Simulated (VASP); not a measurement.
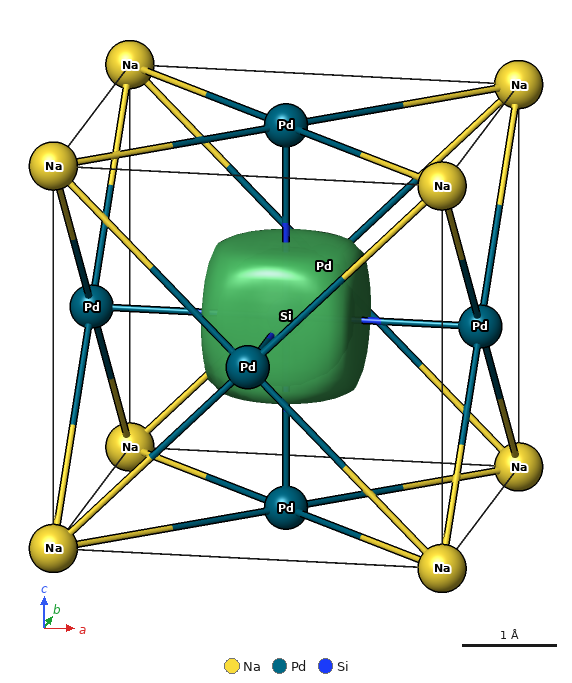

NaSiPd$_{3}$. Isosurface of the ELF at 0.55 (green), seen slightly off an axis. Core shells and regions of very low density are left out. Sticks mark near contacts.

Space group Pm-3m; a generated structure, not necessarily the stable one; computed pressure about 37 GPa in this cell.

Method: Kohn-Sham DFT of a periodic cell, PBE, VASP PAW PBE potentials, recommended (VASP 6.6.1).

In a PAW calculation such maps are meaningful between the atoms, not at the nuclei.

Question: What do the ELF domains correspond to?

Answer: The ELF exceeds this value in one region wrapped around Si (its valence shell), counted in one cell of 5 atoms. Any copies at cell faces, edges or corners count once.

Values along some short contacts:
Si–Pd (2.11 Å): the ELF peaks at about 0.55 in the valence shell of Si, 0.8 Å from its nucleus, and is about 0.45 at the midpoint. Na–Pd (2.98 Å): the ELF is about 0.20 at the midpoint (no shared electron pair shows on this line).

Timing: the PBE single point behind this (5 atoms in its input) needed 24 s (wall time) on one MPI rank of Intel Xeon Platinum 8488C (Sapphire Rapids). The command was `mpirun -np 1 vasp_std > vasp.out`. The host was shared, so the time is rough.
